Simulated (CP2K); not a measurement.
# Vinylsilane: bond lengths and angles

Vinylsilane (C₂H₆Si), its geometry optimised with PBE in CP2K. Hydrogen atoms carry no label.

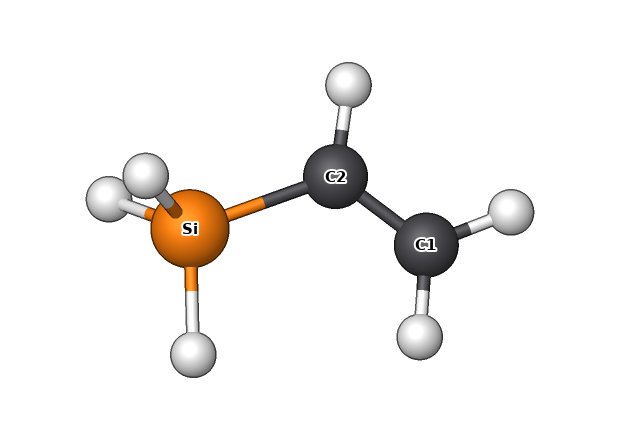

Among the bonds without hydrogen the shortest is a C–C bond with 1.342 Å, the longest a C–Si bond with 1.860 Å.

| bond | length (Å) |
| --- | --- |
| C1–C2 | 1.342 |
| C2–Si | 1.860 |

| angle | degrees |
| --- | --- |
| C1–C2–Si | 123.4 |

Measured cost: 2 min on 2 threads of Arm Neoverse V2, shared host (CP2K, relaxation, PBE, C2H6Si, 9 atoms, basis TZV2P-MOLOPT).
